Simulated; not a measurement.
# AlNH₃F: molecular dynamics

The run: molecular dynamics of AlNH₃F. Method and program: RKS PBE-D4/def2-SVP.

One setting was made poor on purpose. It belongs to a series of runs on one base structure; here: dynamics from the start. Figures and captions count atoms from 1; the log counts them from 0 in places.

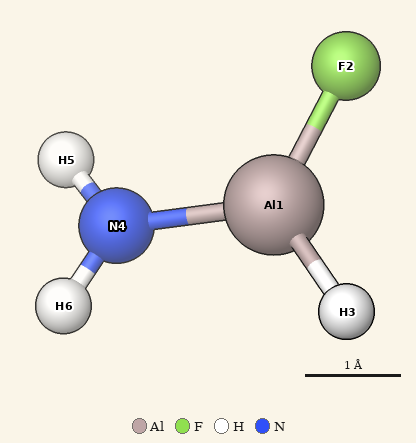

Fig. 1: The starting structure (ball-and-stick view, seen at a tilt; atoms are numbered from 1 in the order of the input). Sticks mark near contacts. Bond lengths as drawn: Al–F 1.68 Å, Al–H 1.58 Å, Al–N 1.77 Å and H–N 1.02 Å.

Summary

- outcome: finished
- mean temperature over the second half: 2341 K
- trajectory: 40 steps, 120 fs
- ensemble: nvt_langevin
- temperature in the input: 500.0 K
- time step: 3.0 fs
- potential energy (last step): −10834.5286 eV
- mean-field energy (last step): −10834.4704 eV
- largest force (length of the vector) (last step): 3.339 eV/Å
- hardware: 1 thread of Arm Neoverse V1, 24 GiB of memory available, shared host
- wall time: 56 s
- peak memory: 0.11 GiB

Remarks

A deliberately poor setting: time step. So short a trajectory is not equilibrated. The logged temperature at the start can lie below the typed one, since it is counted over all degrees of freedom. The temperature stays far from the 500 K of the thermostat over the second half: the run isn't equilibrated. The integration failed: the conserved energy drifts or the temperature runs away, so the later frames and the averages aren't results; the time step is too long for this system.

The input
```yaml
crystal:
  periodic: [false, false, false]
  atoms:
    - { symbol: Al, position_ang: [-0.040195, 0.011143, -0.043099] }
    - { symbol: F, position_ang: [-0.046982, -0.427126, 1.579323] }
    - { symbol: H, position_ang: [1.32281, 0.412324, -0.743906] }
    - { symbol: "N", position_ang: [-1.590262, 0.002153, -0.905404] }
    - { symbol: H, position_ang: [-2.493238, -0.248603, -0.496752] }
    - { symbol: H, position_ang: [-1.707233, 0.250108, -1.890162] }
basis:
  gaussian: { orbitals: def2-SVP }
hamiltonian:
  xc: pbe
  dispersion: d4
md:
  timestep: 3.0
  n_steps: 40
  ensemble: nvt_langevin
  temperature: 500.0
  initial_velocities: maxwell_boltzmann
  seed: 420406
  friction: 0.02
```

Launched with:
```bash
dft run input.yaml --threads 1 --pin off --max-ram 2048MiB --backend cpu --events-out ev --progress --plain --runs-dir out
```

Log
```
Engine: dft, aarch64-unknown-linux-gnu
Functional definition: PBE
  parameter kappa = 0.804
  parameter beta = 0.06672455060314922
  exchange = pbe_x(kappa = kappa, mu = beta*pi^2/3)
  correlation = pbe_c(beta = beta)
687 factors; their error is unknown
mean field evaluation 1: about -10831.4530 eV, gradient 7.3e1 eV
mean field evaluation 2: about -10785.2688 eV, gradient 1.4e2 eV
mean field evaluation 4: about -10841.2685 eV, gradient 1.8e1 eV
mean field evaluation 8: about -10841.7410 eV, gradient 1.5e-1 eV
mean field -10841.74108530 eV, -398.4266360887 hartree, gradient 5.2e-5 eV, S^2 0.000000; 0 other end points of the search recorded, 0 dependent functions left out
the calculation of the forces begins
reference -10841.74112132 eV, -398.4266374123 hartree; 16, 16 occupied and 45, 45 virtual orbitals, 687 factors
md step     0: t =     0.00 fs  T =   416.7 K  F+E_penalty+E_count = -10841.81190101 eV  E_kin = 0.323150 eV  (24 SCF iters)
these checks for a lower state are left out or cut short: starts, cluster_reference, orbital_swaps, neighbouring_geometries, increment
687 factors; their error is unknown
mean field evaluation 16: about -10841.6407 eV, gradient 4.2e0 eV
mean field -10841.64320926 eV, -398.4230392107 hartree, gradient 2.2e-5 eV, S^2 0.000000; 0 other end points of the search recorded, 0 dependent functions left out
[... from here on the field's lines of each further geometry are left out, up to the last ...]
md step     1: t =     3.00 fs  T =   490.5 K  F+E_penalty+E_count = -10841.71434685 eV  E_kin = 0.380428 eV  (26 SCF iters, 7 dispersion substeps)
md step     2: t =     6.00 fs  T =   257.8 K  F+E_penalty+E_count = -10841.37492962 eV  E_kin = 0.199968 eV  (26 SCF iters, 7 dispersion substeps)
md step     3: t =     9.00 fs  T =   221.5 K  F+E_penalty+E_count = -10841.37142350 eV  E_kin = 0.171790 eV  (26 SCF iters, 7 dispersion substeps)
md step     4: t =    12.00 fs  T =   300.7 K  F+E_penalty+E_count = -10841.38751128 eV  E_kin = 0.233243 eV  (27 SCF iters, 7 dispersion substeps)
md step     5: t =    15.00 fs  T =   424.4 K  F+E_penalty+E_count = -10841.51361227 eV  E_kin = 0.329111 eV  (26 SCF iters, 7 dispersion substeps)
md step     6: t =    18.00 fs  T =   345.7 K  F+E_penalty+E_count = -10841.65871788 eV  E_kin = 0.268129 eV  (25 SCF iters, 7 dispersion substeps)
md step     7: t =    21.00 fs  T =   220.0 K  F+E_penalty+E_count = -10841.67735548 eV  E_kin = 0.170650 eV  (26 SCF iters, 7 dispersion substeps)
md step     8: t =    24.00 fs  T =   221.7 K  F+E_penalty+E_count = -10841.57322630 eV  E_kin = 0.171918 eV  (27 SCF iters, 7 dispersion substeps)
md step     9: t =    27.00 fs  T =   249.3 K  F+E_penalty+E_count = -10841.58872984 eV  E_kin = 0.193347 eV  (27 SCF iters, 7 dispersion substeps)
md step    10: t =    30.00 fs  T =   178.9 K  F+E_penalty+E_count = -10841.54578046 eV  E_kin = 0.138718 eV  (26 SCF iters, 7 dispersion substeps)
md step    11: t =    33.00 fs  T =   124.2 K  F+E_penalty+E_count = -10841.47987282 eV  E_kin = 0.096315 eV  (25 SCF iters, 7 dispersion substeps)
md step    12: t =    36.00 fs  T =   111.4 K  F+E_penalty+E_count = -10841.48230933 eV  E_kin = 0.086375 eV  (27 SCF iters, 7 dispersion substeps)
md step    13: t =    39.00 fs  T =   153.6 K  F+E_penalty+E_count = -10841.49511474 eV  E_kin = 0.119093 eV  (27 SCF iters, 7 dispersion substeps)
md step    14: t =    42.00 fs  T =   156.9 K  F+E_penalty+E_count = -10841.55315110 eV  E_kin = 0.121712 eV  (27 SCF iters, 7 dispersion substeps)
md step    15: t =    45.00 fs  T =   192.6 K  F+E_penalty+E_count = -10841.57452083 eV  E_kin = 0.149396 eV  (25 SCF iters, 7 dispersion substeps)
md step    16: t =    48.00 fs  T =   193.3 K  F+E_penalty+E_count = -10841.65725705 eV  E_kin = 0.149954 eV  (27 SCF iters, 7 dispersion substeps)
md step    17: t =    51.00 fs  T =   247.5 K  F+E_penalty+E_count = -10841.64921766 eV  E_kin = 0.191929 eV  (25 SCF iters, 7 dispersion substeps)
md step    18: t =    54.00 fs  T =   244.6 K  F+E_penalty+E_count = -10841.67254048 eV  E_kin = 0.189692 eV  (25 SCF iters, 7 dispersion substeps)
md step    19: t =    57.00 fs  T =   223.5 K  F+E_penalty+E_count = -10841.68997577 eV  E_kin = 0.173329 eV  (27 SCF iters, 7 dispersion substeps)
md step    20: t =    60.00 fs  T =   201.1 K  F+E_penalty+E_count = -10841.66280435 eV  E_kin = 0.155966 eV  (26 SCF iters, 7 dispersion substeps)
md step    21: t =    63.00 fs  T =   222.2 K  F+E_penalty+E_count = -10841.66077662 eV  E_kin = 0.172308 eV  (25 SCF iters, 7 dispersion substeps)
md step    22: t =    66.00 fs  T =   167.5 K  F+E_penalty+E_count = -10841.62688982 eV  E_kin = 0.129896 eV  (27 SCF iters, 7 dispersion substeps)
md step    23: t =    69.00 fs  T =   374.1 K  F+E_penalty+E_count = -10841.65377106 eV  E_kin = 0.290166 eV  (26 SCF iters, 7 dispersion substeps)
md step    24: t =    72.00 fs  T =   402.4 K  F+E_penalty+E_count = -10841.61106410 eV  E_kin = 0.312074 eV  (27 SCF iters, 7 dispersion substeps)
md step    25: t =    75.00 fs  T =   235.2 K  F+E_penalty+E_count = -10841.55953208 eV  E_kin = 0.182437 eV  (26 SCF iters, 7 dispersion substeps)
md step    26: t =    78.00 fs  T =   333.8 K  F+E_penalty+E_count = -10841.54152325 eV  E_kin = 0.258881 eV  (27 SCF iters, 7 dispersion substeps)
md step    27: t =    81.00 fs  T =   367.4 K  F+E_penalty+E_count = -10841.39287744 eV  E_kin = 0.284953 eV  (26 SCF iters, 7 dispersion substeps)
md step    28: t =    84.00 fs  T =   464.4 K  F+E_penalty+E_count = -10841.56926706 eV  E_kin = 0.360197 eV  (27 SCF iters, 7 dispersion substeps)
md step    29: t =    87.00 fs  T =   404.5 K  F+E_penalty+E_count = -10841.34558818 eV  E_kin = 0.313742 eV  (28 SCF iters, 7 dispersion substeps)
md step    30: t =    90.00 fs  T =   276.1 K  F+E_penalty+E_count = -10840.87340657 eV  E_kin = 0.214118 eV  (34 SCF iters, 7 dispersion substeps)
md step    31: t =    93.00 fs  T =   758.1 K  F+E_penalty+E_count = -10841.53723643 eV  E_kin = 0.587976 eV  (28 SCF iters, 7 dispersion substeps)
md step    32: t =    96.00 fs  T =  3058.6 K  F+E_penalty+E_count = -10840.09684974 eV  E_kin = 2.372111 eV  (32 SCF iters, 7 dispersion substeps)
md step    33: t =    99.00 fs  T =  9029.0 K  F+E_penalty+E_count = -10836.64918182 eV  E_kin = 7.002559 eV  (63 SCF iters, 11 dispersion substeps)
md step    34: t =   102.00 fs  T =  6889.3 K  F+E_penalty+E_count = -10834.94231065 eV  E_kin = 5.343098 eV  (32 SCF iters, 17 dispersion substeps)
md step    35: t =   105.00 fs  T =  5644.7 K  F+E_penalty+E_count = -10834.56039856 eV  E_kin = 4.377818 eV  (40 SCF iters, 17 dispersion substeps)
md step    36: t =   108.00 fs  T =  4942.9 K  F+E_penalty+E_count = -10834.49681977 eV  E_kin = 3.833510 eV  (55 SCF iters, 17 dispersion substeps)
md step    37: t =   111.00 fs  T =  4415.5 K  F+E_penalty+E_count = -10834.68387595 eV  E_kin = 3.424484 eV  (78 SCF iters, 17 dispersion substeps)
md step    38: t =   114.00 fs  T =  4204.5 K  F+E_penalty+E_count = -10834.73584702 eV  E_kin = 3.260873 eV  (75 SCF iters, 17 dispersion substeps)
md step    39: t =   117.00 fs  T =  3673.7 K  F+E_penalty+E_count = -10834.60174537 eV  E_kin = 2.849156 eV  (75 SCF iters, 17 dispersion substeps)
the calculation of the forces begins
reference -10834.47039157 eV, -398.1594430226 hartree; 16, 16 occupied and 45, 45 virtual orbitals, 687 factors
687 factors; their error is unknown
mean field evaluation 384: about -10819.5146 eV, gradient 4.1e1 eV
mean field -10834.47033517 eV, -398.1594409499 hartree, gradient 3.5e-5 eV, S^2 0.000000; 5 other end points of the search recorded, 0 dependent functions left out
the calculation of the forces begins
reference -10834.47039157 eV, -398.1594430226 hartree; 16, 16 occupied and 45, 45 virtual orbitals, 687 factors
md step    40: t =   120.00 fs  T =  3092.7 K  F+E_penalty+E_count = -10834.52851097 eV  E_kin = 2.398551 eV  (69 SCF iters, 17 dispersion substeps)
```

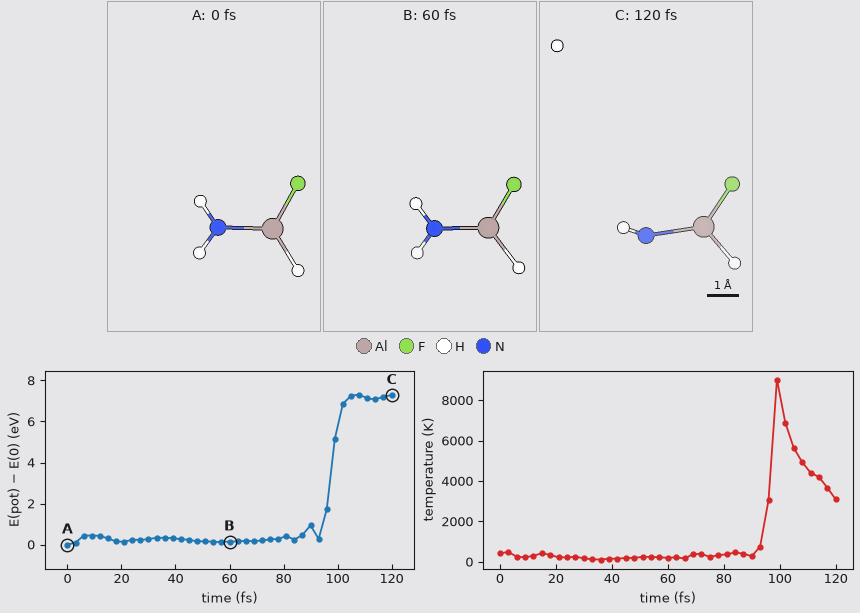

Fig. 2: Frames of the molecular dynamics (ball-and-stick, seen on its broad side) above the curves, on which the letters mark them. The trajectory kept here has 41 frames over 120 fs. The temperature starts at 417 K, ranges from 111 to 9029 K and averages 2341 K over the second half. The potential energy ends 7.283 eV above its first value. After an unweighted best fit of the last frame on the first, the root-mean-square displacement is 2.20 Å, and H5 has moved furthest (4.79 Å).

```
Total energy: -10834.52856737 eV, -398.1615809435 hartree
Atom 0 at     0.166646    -0.283539     0.007771 Å, force    -0.761291    -0.059739    -1.302786 eV/Å
Atom 1 at    -0.012206    -0.606146     1.633660 Å, force    -0.606801    -0.151505     0.338148 eV/Å
Atom 2 at     1.650038     0.151982    -0.186488 Å, force     0.351466     0.179762    -0.454191 eV/Å
Atom 3 at    -1.070839    -0.215927    -1.420806 Å, force     2.150468     1.497215     2.070074 eV/Å
Atom 4 at    -6.740210    -4.429525     0.846988 Å, force     0.000375     0.000312     0.000048 eV/Å
Atom 5 at    -1.699314    -0.884594    -1.795858 Å, force    -1.134216    -1.466045    -0.651292 eV/Å
Dipole moment:    -0.212197    -0.226588    -0.241145 e Å
```

Trajectory as extended XYZ (Å, eV, eV/Å), 15 of the 41 frames kept, from step=0 to step=40
```
6
Properties=species:S:1:pos:R:3:forces:R:3 step=0 time_fs=0.0 energy=-10841.81190 temperature=416.7
Al   -0.0402    0.0111   -0.0431    0.0011   0.0028  -0.0088
F    -0.0470   -0.4271    1.5793   -0.0016  -0.0043   0.0141
H     1.3228    0.4123   -0.7439   -0.0012   0.0010  -0.0045
N    -1.5903    0.0022   -0.9054    0.0055   0.0004   0.0029
H    -2.4932   -0.2486   -0.4968   -0.0040  -0.0008   0.0006
H    -1.7072    0.2501   -1.8902    0.0002   0.0008  -0.0044
6
Properties=species:S:1:pos:R:3:forces:R:3 step=3 time_fs=9.0 energy=-10841.37142 temperature=221.5
Al   -0.0323    0.0140   -0.0755    1.8206  -0.3157   2.3823
F    -0.1062   -0.4593    1.5630    0.0759   0.0983  -0.4847
H     1.4411    0.4309   -0.5140   -0.2431   0.0557  -0.3326
N    -1.5380   -0.0015   -0.8584    1.6431   2.2618  -4.9004
H    -2.4107   -0.3605   -0.7083   -3.1769  -1.3427   0.8856
H    -1.5193    0.3298   -1.9153   -0.1196  -0.7574   2.4498
6
Properties=species:S:1:pos:R:3:forces:R:3 step=6 time_fs=18.0 energy=-10841.65872 temperature=345.7
Al    0.0077    0.0294   -0.0733   -0.7896  -0.3275   0.3864
F    -0.1538   -0.4857    1.5100    0.2304  -0.1262   0.3522
H     1.3970    0.5036   -0.5942    0.2492   0.2026  -0.2269
N    -1.5463   -0.0122   -0.9448   -0.5223  -0.7797   0.1284
H    -2.3926   -0.6400   -0.8261    1.2354   1.0185  -0.1055
H    -1.4997    0.3867   -1.8772   -0.4031   0.0123  -0.5345
6
Properties=species:S:1:pos:R:3:forces:R:3 step=9 time_fs=27.0 energy=-10841.58873 temperature=249.3
Al    0.0312    0.0401   -0.0863   -1.3648  -0.1213  -0.7072
F    -0.1646   -0.5271    1.4937    0.4215   0.0843  -0.2279
H     1.3586    0.6025   -0.8191   -0.2560  -0.0991   0.4440
N    -1.5519   -0.0280   -1.0236    1.2331  -1.1656   2.3163
H    -2.3099   -0.7122   -0.9109    0.1553   0.2030   0.2909
H    -1.6803    0.4349   -1.8738   -0.1890   1.0987  -2.1162
6
Properties=species:S:1:pos:R:3:forces:R:3 step=11 time_fs=33.0 energy=-10841.47987 temperature=124.2
Al    0.0449    0.0472   -0.0900   -2.5964  -0.3898  -0.6810
F    -0.1516   -0.5370    1.4821    0.4552   0.0612  -0.2258
H     1.2345    0.6430   -0.8658    0.7168   0.2580   0.0744
N    -1.5351   -0.0317   -1.0740   -0.0785  -2.0221   2.0713
H    -2.3662   -0.7072   -0.9202    1.6353   1.4247  -0.0865
H    -1.7302    0.5358   -1.8681   -0.1325   0.6680  -1.1524
6
Properties=species:S:1:pos:R:3:forces:R:3 step=14 time_fs=42.0 energy=-10841.55315 temperature=156.9
Al    0.0349    0.0437   -0.0895   -0.5855   0.3625  -1.0673
F    -0.1324   -0.5423    1.4769    0.3647  -0.0453  -0.0241
H     1.3422    0.7407   -0.8362   -0.5353  -0.3718   0.6662
N    -1.4768   -0.0609   -1.0961    2.2288   2.4374  -1.1042
H    -2.2742   -0.6074   -0.9265   -1.7201  -0.9631   0.3782
H    -1.6517    0.6718   -1.8586    0.2474  -1.4197   1.1511
6
Properties=species:S:1:pos:R:3:forces:R:3 step=17 time_fs=51.0 energy=-10841.64922 temperature=247.5
Al    0.0145    0.0468   -0.0863   -0.6270  -0.4749   0.8905
F    -0.1159   -0.5276    1.4897    0.1341  -0.0948  -0.0120
H     1.2872    0.6778   -0.5873    1.0547   0.5329  -0.3464
N    -1.3978   -0.0902   -1.1127   -0.6231  -1.4760   1.1474
H    -2.2754   -0.5975   -0.9105    0.4270   0.2797  -0.0307
H    -1.5549    0.5917   -1.8021   -0.3656   1.2331  -1.6487
6
Properties=species:S:1:pos:R:3:forces:R:3 step=20 time_fs=60.0 energy=-10841.66280 temperature=201.1
Al   -0.0168    0.0356   -0.0345    1.4917   0.7213  -1.0490
F    -0.0910   -0.5253    1.4925   -0.2962  -0.6817   1.5993
H     1.4673    0.6026   -0.4089   -0.5926  -0.0488  -0.0839
N    -1.3668   -0.1298   -1.1305   -0.2950   0.9862  -1.3267
H    -2.2497   -0.5675   -0.9197   -0.5946  -0.3521   0.2539
H    -1.5190    0.5027   -1.9499    0.2867  -0.6248   0.6064
6
Properties=species:S:1:pos:R:3:forces:R:3 step=23 time_fs=69.0 energy=-10841.65377 temperature=374.1
Al   -0.0060    0.0313   -0.0158   -0.1306  -0.3373  -0.4732
F    -0.0883   -0.5301    1.5365   -0.3532  -0.2508   0.8608
H     1.4299    0.4226   -0.4064    0.5434   0.4230  -0.3897
N    -1.3512   -0.1854   -1.1525   -1.1892  -1.0488   2.0139
H    -2.3209   -0.5203   -0.9201    1.0997   0.3076  -0.0903
H    -1.3938    0.2603   -2.0258    0.0300   0.9063  -1.9215
6
Properties=species:S:1:pos:R:3:forces:R:3 step=26 time_fs=78.0 energy=-10841.54152 temperature=333.8
Al    0.0071    0.0184   -0.0121   -0.0494  -0.7645   0.0070
F    -0.1015   -0.5352    1.6129   -0.0341   0.4993  -0.9328
H     1.4495    0.4280   -0.6403   -0.4287   0.0230   0.2934
N    -1.3745   -0.2279   -1.1657    4.5835   1.2098  -0.5031
H    -2.2669   -0.4361   -0.8830   -3.2421  -0.6876   0.3282
H    -1.1601    0.0063   -2.1601   -0.8291  -0.2800   0.8072
6
Properties=species:S:1:pos:R:3:forces:R:3 step=29 time_fs=87.0 energy=-10841.34559 temperature=404.5
Al    0.0416   -0.0183   -0.0041   -1.2256  -0.8781   0.1517
F    -0.0958   -0.5577    1.6399    0.2851   0.6817  -1.3393
H     1.2382    0.5044   -0.8923    0.3926   0.0829   0.4551
N    -1.3560   -0.2292   -1.1390    2.3688   0.6487   0.8958
H    -2.2716   -0.5383   -1.1632   -2.9643  -0.9316   1.1313
H    -1.1843   -0.3029   -2.1214    1.1434   0.3964  -1.2946
6
Properties=species:S:1:pos:R:3:forces:R:3 step=31 time_fs=93.0 energy=-10841.53724 temperature=758.1
Al    0.0429   -0.0525    0.0044   -0.5106  -0.2866  -0.2735
F    -0.0793   -0.5675    1.6209    0.2751   0.4183  -0.5417
H     1.2335    0.5412   -0.9127    0.0848  -0.1128   0.6673
N    -1.3453   -0.2351   -1.1186    0.0950  -0.4549  -0.0658
H    -2.2731   -0.6769   -1.0855    0.2133   0.1457   0.2935
H    -0.9593   -0.4305   -2.0541   -0.1576   0.2903  -0.0798
6
Properties=species:S:1:pos:R:3:forces:R:3 step=34 time_fs=102.0 energy=-10834.94231 temperature=6889.3
Al    0.0351   -0.1290   -0.0028    2.4322   0.0674   2.3868
F    -0.0456   -0.5785    1.5938    0.1093  -0.0062   0.4929
H     1.3592    0.4614   -0.6886    0.0711   0.1130   0.1187
N    -1.2018   -0.2020   -1.1361   -1.9424  -1.2228  -3.7729
H    -3.6944   -1.9136   -0.4106    0.7659   0.4440  -0.1988
H    -0.6754   -0.6924   -1.9659   -1.4361   0.6046   0.9734
6
Properties=species:S:1:pos:R:3:forces:R:3 step=37 time_fs=111.0 energy=-10834.68388 temperature=4415.5
Al    0.0916   -0.2190    0.0014    1.7372   0.3544   0.2914
F    -0.0338   -0.5950    1.6157   -0.2250  -0.0860   0.4113
H     1.5940    0.3244   -0.4764   -0.5982  -0.1709   0.1585
N    -1.1038   -0.1786   -1.2688   -0.7201   0.1761  -0.3777
H    -5.3631   -3.2957    0.2686    0.0235   0.0161  -0.0050
H    -1.1596   -0.9548   -1.9314   -0.2175  -0.2898  -0.4786
6
Properties=species:S:1:pos:R:3:forces:R:3 step=40 time_fs=120.0 energy=-10834.52851 temperature=3092.7
Al    0.1666   -0.2835    0.0078   -0.7613  -0.0597  -1.3028
F    -0.0122   -0.6061    1.6337   -0.6068  -0.1515   0.3381
H     1.6500    0.1520   -0.1865    0.3515   0.1798  -0.4542
N    -1.0708   -0.2159   -1.4208    2.1505   1.4972   2.0701
H    -6.7402   -4.4295    0.8470    0.0004   0.0003   0.0000
H    -1.6993   -0.8846   -1.7959   -1.1342  -1.4660  -0.6513
```
